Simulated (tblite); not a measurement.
**Run report: C$_{3}$H$_{9}$BrO$_{2}$Si$_{2}$, geometry relaxation**

System: C$_{3}$H$_{9}$BrO$_{2}$Si$_{2}$, SMILES C[Si@H](C=O)O[Si@@H](C)Br.
Method: GFN2-xTB geometry optimisation, gas phase (tblite 0.8.0).

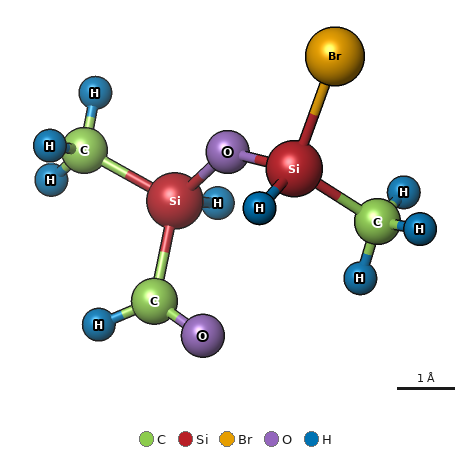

**Figure 1.** The input geometry (ball-and-stick view, seen at a tilt). Bond lengths as drawn: Br–Si 2.23 Å, C–H 1.09 to 1.10 Å, C–O 1.23 Å, C–Si 1.85 to 1.88 Å, H–Si 1.48 to 1.49 Å and O–Si 1.66 Å.

Input
```
{"job": {"xc": "GFN2-xTB", "basis": "xTB", "kind": "relax"}, "charge": 0, "multiplicity": 1}
C      2.209300    -1.757800     0.025700
Si     1.500600    -0.448700     1.124400
Br     3.204600     0.676400     2.025700
O      0.533900     0.658200     0.355100
Si    -0.811700     0.660400    -0.611700
C     -1.754700     2.263500    -0.451300
C     -1.975400    -0.795700    -0.351100
O     -1.494300    -1.881500    -0.047000
H      2.782900    -1.318600    -0.791700
H      1.403000    -2.364600    -0.413500
H      2.861000    -2.432900     0.573500
H      0.738900    -1.059200     2.254700
H     -0.315600     0.611600    -2.007800
H     -2.138000     2.379100     0.563400
H     -2.596200     2.306600    -1.143000
H     -1.103500     3.120300    -0.648600
H     -3.052000    -0.605300    -0.466700
```

The first line tells a small driver script what to run in tblite; the rest is the geometry in Å.

Launch command:
```bash
OMP_NUM_THREADS=1 python <driver script> task.json out
```

Output
```
step      E/eV     max force
  0    -728.88121    1.680
  1    -728.96885    1.838
  2    -729.02794    0.579
  3    -729.05327    0.419
  4    -729.07991    0.313
  5    -729.09094    0.360
  6    -729.10674    0.372
  7    -729.11755    0.351
  8    -729.12858    0.229
  9    -729.13546    0.173
 10    -729.14052    0.162
 11    -729.14530    0.206
 12    -729.15136    0.200
 13    -729.15779    0.194
 14    -729.16295    0.159
 15    -729.16642    0.114
 16    -729.16926    0.120
 17    -729.17148    0.099
 18    -729.17295    0.082
 19    -729.17424    0.087
 20    -729.17593    0.127
 21    -729.17842    0.149
 22    -729.18155    0.147
 23    -729.18460    0.156
 24    -729.18694    0.113
 25    -729.18875    0.115
 26    -729.19033    0.100
 27    -729.19153    0.088
 28    -729.19258    0.082
 29    -729.19389    0.127
 30    -729.19592    0.185
 31    -729.19870    0.246
 32    -729.20170    0.144
 33    -729.20419    0.258
 34    -729.20650    0.150
 35    -729.20865    0.173
 36    -729.21161    0.111
 37    -729.21301    0.097
 38    -729.21377    0.067
 39    -729.21434    0.129
 40    -729.21502    0.065
 41    -729.21591    0.090
 42    -729.21647    0.086
 43    -729.21682    0.045
 44    -729.21710    0.045
 45    -729.21740    0.074
 46    -729.21777    0.096
 47    -729.21815    0.076
 48    -729.21846    0.039
 49    -729.21846    0.039
 50    -729.21859    0.034
 51    -729.21896    0.072
 52    -729.21910    0.072
 53    -729.21928    0.067
 54    -729.21961    0.038
 55    -729.21977    0.041
 56    -729.22024    0.059
 57    -729.22062    0.068
 58    -729.22102    0.056
 59    -729.22138    0.047
 60    -729.22185    0.067
 61    -729.22248    0.081
 62    -729.22330    0.086
 63    -729.22425    0.071
 64    -729.22518    0.067
 65    -729.22598    0.083
 66    -729.22665    0.084
 67    -729.22722    0.057
 68    -729.22779    0.062
 69    -729.22833    0.073
 70    -729.22881    0.063
 71    -729.22921    0.056
 72    -729.22962    0.055
 73    -729.23014    0.073
 74    -729.23068    0.081
 75    -729.23107    0.055
 76    -729.23133    0.038
 77    -729.23156    0.036
 78    -729.23186    0.057
 79    -729.23215    0.059
 80    -729.23236    0.034
 81    -729.23250    0.032
 82    -729.23265    0.035
 83    -729.23285    0.054
 84    -729.23305    0.051
 85    -729.23321    0.030
 86    -729.23336    0.032
 87    -729.23355    0.036
 88    -729.23377    0.051
 89    -729.23397    0.042
 90    -729.23413    0.036
 91    -729.23429    0.038
 92    -729.23449    0.043
 93    -729.23471    0.044
 94    -729.23490    0.034
 95    -729.23508    0.041
 96    -729.23531    0.043
 97    -729.23561    0.061
 98    -729.23589    0.049
 99    -729.23606    0.032
100    -729.23618    0.034
101    -729.23633    0.041
102    -729.23655    0.058
103    -729.23678    0.051
104    -729.23693    0.026
105    -729.23699    0.025
106    -729.23705    0.022
107    -729.23712    0.031
108    -729.23721    0.030
109    -729.23727    0.024
110    -729.23732    0.021
111    -729.23736    0.022
112    -729.23741    0.021
113    -729.23748    0.024
114    -729.23757    0.025
115    -729.23766    0.022
116    -729.23776    0.023
117    -729.23785    0.026
118    -729.23792    0.024
119    -729.23795    0.024
120    -729.23797    0.009
121    -729.23799    0.010
122    -729.23800    0.017
123    -729.23803    0.020
124    -729.23805    0.018
125    -729.23809    0.019
126    -729.23814    0.020
127    -729.23819    0.023
128    -729.23823    0.021
129    -729.23826    0.010
130    -729.23827    0.007
131    -729.23828    0.008
132    -729.23829    0.010
133    -729.23830    0.010
134    -729.23832    0.008
135    -729.23834    0.007
136    -729.23834    0.007
137    -729.23835    0.006
138    -729.23836    0.007
139    -729.23837    0.009
140    -729.23839    0.007
141    -729.23839    0.006
142    -729.23840    0.007
143    -729.23841    0.006
144    -729.23841    0.005
145    -729.23841    0.005
146    -729.23842    0.005
147    -729.23842    0.004
148    -729.23843    0.006
149    -729.23843    0.006
150    -729.23844    0.007
151    -729.23845    0.008
152    -729.23846    0.008
153    -729.23847    0.007
154    -729.23848    0.009
155    -729.23848    0.010
156    -729.23850    0.008
157    -729.23851    0.010
158    -729.23852    0.009
159    -729.23853    0.011
160    -729.23854    0.013
161    -729.23856    0.011
162    -729.23857    0.009
163    -729.23858    0.007
164    -729.23859    0.007
165    -729.23859    0.006
166    -729.23860    0.004
167    -729.23860    0.003
```

Trajectory as extended XYZ (Å, eV, eV/Å), 12 frames, from step=0 to step=167
```
17
Properties=species:S:1:pos:R:3:forces:R:3 step=0 energy=-728.88121
C     2.2093   -1.7578    0.0257   -0.0640  -0.5600  -0.7710
Si    1.5006   -0.4487    1.1244   -0.7950   0.4910   0.9090
Br    3.2046    0.6764    2.0257   -0.4490  -0.0560  -0.2340
O     0.5339    0.6582    0.3551   -0.3790  -0.7060  -0.0850
Si   -0.8117    0.6604   -0.6117    1.3800   0.7370  -0.5650
C    -1.7547    2.2635   -0.4513   -0.0970   0.5710   0.4150
C    -1.9754   -0.7957   -0.3511    1.0940  -1.0970   0.6510
O    -1.4943   -1.8815   -0.0470   -1.0700   0.8510  -0.3000
H     2.7829   -1.3186   -0.7917    0.0060  -0.1390  -0.0050
H     1.4030   -2.3646   -0.4135    0.3190   0.2280   0.1200
H     2.8610   -2.4329    0.5735    0.0190   0.0520  -0.0150
H     0.7389   -1.0592    2.2547    0.2960   0.4520  -0.4170
H    -0.3156    0.6116   -2.0078    0.0420  -0.2250   0.2540
H    -2.1380    2.3791    0.5634   -0.0850   0.1490  -0.1120
H    -2.5962    2.3066   -1.1430    0.1770  -0.0170   0.1280
H    -1.1035    3.1203   -0.6486   -0.2240  -0.2130   0.0260
H    -3.0520   -0.6053   -0.4667   -0.1700  -0.5190   0.0010
17
Properties=species:S:1:pos:R:3:forces:R:3 step=15 energy=-729.16642
C     2.1888   -1.7923   -0.0063    0.0150  -0.0290  -0.0260
Si    1.4170   -0.5174    1.1487   -0.0320  -0.0220   0.0160
Br    3.0122    0.7974    1.9199    0.0240   0.0360  -0.0150
O     0.4709    0.5392    0.3494    0.0030   0.0500   0.0400
Si   -0.7605    0.7106   -0.6858    0.0560   0.0000  -0.0830
C    -1.7269    2.3069   -0.4119    0.0190   0.0000   0.0330
C    -1.9017   -0.7924   -0.3424   -0.0300  -0.0230   0.0830
O    -1.4695   -1.8500    0.0457    0.0840  -0.0420   0.0590
H     2.7604   -1.3196   -0.8018    0.0220   0.0860  -0.0300
H     1.4301   -2.4087   -0.4753   -0.1120  -0.0180   0.0150
H     2.8670   -2.4546    0.5219    0.0210  -0.0130   0.0880
H     0.6895   -0.9713    2.3191   -0.0010  -0.0590  -0.0260
H    -0.1852    0.5357   -2.0154    0.0010   0.0390  -0.1010
H    -2.1117    2.3945    0.5999   -0.0480  -0.0360   0.0380
H    -2.5686    2.3285   -1.0988    0.0020   0.0620   0.0410
H    -1.1232    3.1888   -0.5958    0.0530  -0.0090  -0.0560
H    -2.9956   -0.6834   -0.4808   -0.0770  -0.0220  -0.0760
17
Properties=species:S:1:pos:R:3:forces:R:3 step=30 energy=-729.19592
C     2.1557   -1.7840   -0.0059   -0.0190  -0.0360  -0.0320
Si    1.3697   -0.5094    1.1365    0.0010  -0.0180   0.0080
Br    2.9564    0.8414    1.8723   -0.0120  -0.0090   0.0260
O     0.4389    0.5452    0.3198    0.0550   0.0450   0.0100
Si   -0.7712    0.7102   -0.7408    0.0090  -0.1800   0.0430
C    -1.7008    2.3093   -0.3958    0.0200   0.0310   0.0280
C    -1.8619   -0.8271   -0.3363   -0.0200   0.0000  -0.0340
O    -1.3969   -1.7975    0.2126   -0.0200   0.0960  -0.0150
H     2.7242   -1.3097   -0.8072   -0.0360  -0.0510   0.0530
H     1.3865   -2.4075   -0.4576    0.0820   0.0160   0.0240
H     2.8338   -2.4285    0.5498   -0.0260   0.0080  -0.0730
H     0.6668   -1.0223    2.2981   -0.0040   0.0700  -0.0270
H    -0.2035    0.5795   -2.0810   -0.0270  -0.0160  -0.0190
H    -2.0494    2.3598    0.6320   -0.0730   0.0090   0.0080
H    -2.5544    2.4025   -1.0591   -0.0240   0.0360   0.0380
H    -1.0558    3.1657   -0.5577    0.0120   0.0560  -0.0300
H    -2.9453   -0.8158   -0.5897    0.0820  -0.0570  -0.0090
17
Properties=species:S:1:pos:R:3:forces:R:3 step=45 energy=-729.21740
C     2.1266   -1.7955   -0.0071    0.0000  -0.0180  -0.0180
Si    1.3453   -0.4958    1.1133   -0.0180  -0.0200  -0.0130
Br    2.9321    0.8255    1.9021    0.0260   0.0040  -0.0080
O     0.4772    0.5759    0.2457    0.0090   0.0110  -0.0180
Si   -0.7897    0.7153   -0.7492   -0.0010   0.0120  -0.0020
C    -1.6896    2.3298   -0.3605    0.0120  -0.0010   0.0010
C    -1.8084   -0.8621   -0.3343    0.0120   0.0620  -0.0380
O    -1.3409   -1.7248    0.3686    0.0300  -0.0380   0.0220
H     2.6820   -1.3306   -0.8205   -0.0030  -0.0030   0.0010
H     1.3622   -2.4314   -0.4442   -0.0070   0.0010   0.0070
H     2.8162   -2.4331    0.5391   -0.0080   0.0180   0.0210
H     0.6035   -0.9444    2.2714   -0.0250  -0.0060   0.0240
H    -0.3018    0.5699   -2.1221   -0.0100   0.0210   0.0160
H    -2.0379    2.3768    0.6689   -0.0080  -0.0310  -0.0170
H    -2.5447    2.4715   -1.0143    0.0130  -0.0150   0.0160
H    -1.0150    3.1678   -0.5110   -0.0150   0.0120  -0.0080
H    -2.8240   -1.0026   -0.7559   -0.0070  -0.0100   0.0130
17
Properties=species:S:1:pos:R:3:forces:R:3 step=60 energy=-729.22185
C     2.1091   -1.8082   -0.0030    0.0100  -0.0090   0.0100
Si    1.3285   -0.4962    1.1026    0.0270   0.0020   0.0180
Br    2.9469    0.7965    1.8867   -0.0090  -0.0140  -0.0180
O     0.4880    0.5957    0.2329    0.0260  -0.0070  -0.0180
Si   -0.7770    0.7298   -0.7630    0.0180   0.0640  -0.0040
C    -1.6949    2.3268   -0.3569   -0.0400  -0.0060  -0.0050
C    -1.7789   -0.8543   -0.3417    0.0210  -0.0140   0.0540
O    -1.2887   -1.7118    0.3542    0.0130   0.0030  -0.0240
H     2.6702   -1.3522   -0.8174   -0.0080  -0.0050  -0.0040
H     1.3559   -2.4598   -0.4351   -0.0170   0.0120   0.0120
H     2.7985   -2.4262    0.5648    0.0110  -0.0200   0.0000
H     0.5853   -0.9210    2.2695   -0.0260  -0.0020   0.0060
H    -0.2955    0.6139   -2.1377    0.0110  -0.0130  -0.0200
H    -2.0497    2.3471    0.6711    0.0170   0.0190  -0.0070
H    -2.5537    2.4476   -1.0091   -0.0150   0.0320  -0.0050
H    -1.0428    3.1844   -0.5018   -0.0370  -0.0380   0.0220
H    -2.8077   -1.0001   -0.7258   -0.0020  -0.0040  -0.0190
17
Properties=species:S:1:pos:R:3:forces:R:3 step=75 energy=-729.23107
C     2.0690   -1.8577    0.0227   -0.0030   0.0120  -0.0050
Si    1.3073   -0.4901    1.0742   -0.0070  -0.0080  -0.0050
Br    2.9740    0.7430    1.8564    0.0060   0.0010   0.0060
O     0.5484    0.6395    0.1691    0.0110   0.0010  -0.0090
Si   -0.7394    0.7895   -0.7947   -0.0180  -0.0470   0.0210
C    -1.7401    2.3246   -0.3399    0.0010  -0.0180  -0.0080
C    -1.6825   -0.8301   -0.3501    0.0030   0.0140  -0.0350
O    -1.1285   -1.6771    0.3097    0.0080   0.0030   0.0200
H     2.6260   -1.4305   -0.8101    0.0000  -0.0360  -0.0160
H     1.3075   -2.5190   -0.3785    0.0040   0.0170   0.0010
H     2.7598   -2.4600    0.6068   -0.0140   0.0220   0.0050
H     0.5243   -0.8421    2.2398    0.0000   0.0100   0.0190
H    -0.2705    0.6937   -2.1767   -0.0260   0.0130   0.0230
H    -2.0935    2.2986    0.6885    0.0180   0.0010  -0.0020
H    -2.6060    2.4198   -0.9875   -0.0030   0.0080  -0.0040
H    -1.1378    3.2201   -0.4596   -0.0040  -0.0040   0.0100
H    -2.7248   -1.0104   -0.6801    0.0240   0.0110  -0.0200
17
Properties=species:S:1:pos:R:3:forces:R:3 step=91 energy=-729.23429
C     2.0472   -1.8702    0.0318   -0.0020   0.0030   0.0020
Si    1.3095   -0.4730    1.0615   -0.0050  -0.0170   0.0030
Br    2.9961    0.7281    1.8533    0.0050   0.0150  -0.0230
O     0.5725    0.6605    0.1404    0.0090  -0.0110  -0.0040
Si   -0.7328    0.8020   -0.8005   -0.0090  -0.0110   0.0110
C    -1.7517    2.3171   -0.3242   -0.0050   0.0200   0.0080
C    -1.6441   -0.8343   -0.3664   -0.0070   0.0190  -0.0320
O    -1.0933   -1.6591    0.3235   -0.0070  -0.0030   0.0020
H     2.6060   -1.4789   -0.8172   -0.0040  -0.0090   0.0050
H     1.2736   -2.5309   -0.3464    0.0050   0.0100   0.0020
H     2.7309   -2.4661    0.6304   -0.0030   0.0090  -0.0040
H     0.5245   -0.7925    2.2352   -0.0100   0.0040   0.0170
H    -0.2998    0.7363   -2.1942    0.0140  -0.0040   0.0040
H    -2.0997    2.2833    0.7049    0.0070  -0.0230   0.0220
H    -2.6209    2.4131   -0.9667   -0.0090  -0.0080  -0.0120
H    -1.1588    3.2189   -0.4377    0.0160   0.0230  -0.0020
H    -2.6661   -1.0424   -0.7377    0.0060  -0.0170   0.0010
17
Properties=species:S:1:pos:R:3:forces:R:3 step=106 energy=-729.23705
C     2.0200   -1.8838    0.0532   -0.0030   0.0020   0.0080
Si    1.3048   -0.4591    1.0601    0.0020   0.0160   0.0070
Br    3.0212    0.7472    1.7798    0.0080   0.0050   0.0000
O     0.5764    0.6621    0.1190    0.0030   0.0070   0.0010
Si   -0.7309    0.8113   -0.8167    0.0130   0.0180  -0.0010
C    -1.7543    2.3115   -0.2976   -0.0020  -0.0060  -0.0010
C    -1.6195   -0.8434   -0.4071   -0.0070  -0.0010   0.0050
O    -1.0870   -1.6369    0.3327   -0.0010  -0.0010  -0.0180
H     2.5755   -1.5126   -0.8067    0.0000  -0.0060  -0.0020
H     1.2377   -2.5433   -0.3071   -0.0010  -0.0070  -0.0010
H     2.7034   -2.4741    0.6569    0.0030  -0.0040   0.0040
H     0.5310   -0.7285    2.2547    0.0050  -0.0020  -0.0050
H    -0.2895    0.7739   -2.2090   -0.0050  -0.0010   0.0090
H    -2.0827    2.2488    0.7374    0.0000  -0.0090  -0.0010
H    -2.6352    2.4125   -0.9239    0.0000   0.0010   0.0040
H    -1.1702    3.2216   -0.3998    0.0010  -0.0130  -0.0040
H    -2.6077   -1.0952   -0.8358   -0.0170   0.0000  -0.0050
17
Properties=species:S:1:pos:R:3:forces:R:3 step=121 energy=-729.23799
C     2.0124   -1.8895    0.0694    0.0030  -0.0070  -0.0010
Si    1.3177   -0.4420    1.0572    0.0070  -0.0010   0.0020
Br    3.0460    0.7627    1.7486   -0.0040   0.0010   0.0000
O     0.5804    0.6694    0.1134    0.0040   0.0000  -0.0050
Si   -0.7274    0.8154   -0.8226   -0.0040  -0.0040   0.0010
C    -1.7584    2.3028   -0.2843   -0.0020   0.0010   0.0000
C    -1.6184   -0.8433   -0.4341   -0.0050  -0.0030   0.0030
O    -1.0919   -1.6455    0.3006   -0.0060   0.0080  -0.0010
H     2.5649   -1.5421   -0.8021    0.0030   0.0010  -0.0010
H     1.2197   -2.5467   -0.2723    0.0010  -0.0060   0.0000
H     2.6935   -2.4766    0.6788    0.0060  -0.0030   0.0030
H     0.5447   -0.7006    2.2545   -0.0010   0.0010   0.0030
H    -0.2826    0.7895   -2.2133    0.0000   0.0080  -0.0020
H    -2.0781    2.2255    0.7525   -0.0030  -0.0020   0.0000
H    -2.6447    2.4056   -0.9024   -0.0010  -0.0010   0.0000
H    -1.1800    3.2168   -0.3808    0.0000   0.0020  -0.0010
H    -2.6047   -1.0895   -0.8730    0.0020   0.0050   0.0000
17
Properties=species:S:1:pos:R:3:forces:R:3 step=136 energy=-729.23834
C     2.0161   -1.9001    0.0803   -0.0010   0.0000   0.0010
Si    1.3251   -0.4394    1.0522   -0.0030  -0.0020  -0.0030
Br    3.0530    0.7709    1.7327    0.0030   0.0030   0.0020
O     0.5884    0.6632    0.0977    0.0030   0.0040   0.0000
Si   -0.7250    0.8207   -0.8288    0.0020  -0.0030   0.0000
C    -1.7636    2.2978   -0.2762    0.0010   0.0010  -0.0010
C    -1.6212   -0.8364   -0.4469   -0.0010   0.0010  -0.0020
O    -1.1025   -1.6397    0.2917   -0.0030  -0.0040   0.0010
H     2.5650   -1.5645   -0.7982   -0.0020   0.0000   0.0020
H     1.2212   -2.5611   -0.2492    0.0050  -0.0030   0.0000
H     2.6999   -2.4798    0.6942   -0.0010   0.0020   0.0010
H     0.5507   -0.6853    2.2517   -0.0010  -0.0020  -0.0030
H    -0.2816    0.8174   -2.2198   -0.0020  -0.0040  -0.0020
H    -2.0820    2.2116    0.7602    0.0030   0.0000   0.0010
H    -2.6516    2.3970   -0.8925   -0.0020   0.0050   0.0000
H    -1.1921    3.2165   -0.3688   -0.0030   0.0050   0.0030
H    -2.6071   -1.0766   -0.8899    0.0000  -0.0020   0.0000
17
Properties=species:S:1:pos:R:3:forces:R:3 step=151 energy=-729.23845
C     2.0187   -1.9037    0.0842   -0.0020   0.0030   0.0020
Si    1.3242   -0.4385    1.0467    0.0010   0.0040   0.0020
Br    3.0522    0.7709    1.7305   -0.0040   0.0000  -0.0020
O     0.5918    0.6632    0.0877    0.0000  -0.0010   0.0010
Si   -0.7259    0.8234   -0.8326    0.0020  -0.0030   0.0000
C    -1.7641    2.2985   -0.2728    0.0020   0.0010   0.0020
C    -1.6221   -0.8336   -0.4501    0.0030  -0.0010  -0.0070
O    -1.1040   -1.6373    0.2886    0.0020  -0.0020   0.0030
H     2.5661   -1.5731   -0.7971    0.0000   0.0010   0.0010
H     1.2266   -2.5706   -0.2398    0.0030  -0.0030   0.0010
H     2.7051   -2.4750    0.7032   -0.0020  -0.0010  -0.0030
H     0.5469   -0.6814    2.2450   -0.0010   0.0000  -0.0020
H    -0.2875    0.8184   -2.2251   -0.0020   0.0020  -0.0020
H    -2.0798    2.2060    0.7640   -0.0030   0.0000   0.0020
H    -2.6537    2.4008   -0.8864    0.0010  -0.0010   0.0010
H    -1.1949    3.2190   -0.3605    0.0050   0.0020  -0.0010
H    -2.6065   -1.0747   -0.8955   -0.0050  -0.0010   0.0020
17
Properties=species:S:1:pos:R:3:forces:R:3 step=167 energy=-729.23860
C     2.0249   -1.9062    0.0915    0.0000   0.0000  -0.0010
Si    1.3199   -0.4372    1.0401   -0.0010  -0.0010   0.0000
Br    3.0392    0.7807    1.7301   -0.0010   0.0020   0.0000
O     0.5932    0.6564    0.0681    0.0010   0.0000  -0.0010
Si   -0.7318    0.8214   -0.8407    0.0010   0.0020  -0.0010
C    -1.7579    2.2990   -0.2651    0.0000   0.0010   0.0010
C    -1.6268   -0.8361   -0.4574   -0.0010  -0.0010   0.0030
O    -1.1045   -1.6419    0.2761    0.0010   0.0010   0.0000
H     2.5665   -1.5791   -0.7947    0.0000   0.0000   0.0000
H     1.2385   -2.5841   -0.2235    0.0000   0.0000   0.0010
H     2.7186   -2.4647    0.7140   -0.0010  -0.0010  -0.0010
H     0.5335   -0.6743    2.2336    0.0010  -0.0010   0.0010
H    -0.3046    0.8230   -2.2366    0.0010  -0.0010  -0.0020
H    -2.0701    2.2014    0.7723    0.0000   0.0000   0.0010
H    -2.6493    2.4132   -0.8739    0.0000   0.0000   0.0000
H    -1.1811    3.2154   -0.3485    0.0000   0.0000   0.0000
H    -2.6151   -1.0749   -0.8954   -0.0010   0.0000  -0.0020
```

Key numbers

| quantity | value |
| --- | --- |
| outcome | converged |
| total energy | −729.2386 eV |
| hardware | 1 CPU thread, shared host |
| wall time | 1.6 s |
| peak memory | 0.21 GiB |

Hardware: one thread of Arm Neoverse V1. The machine was shared with other jobs.
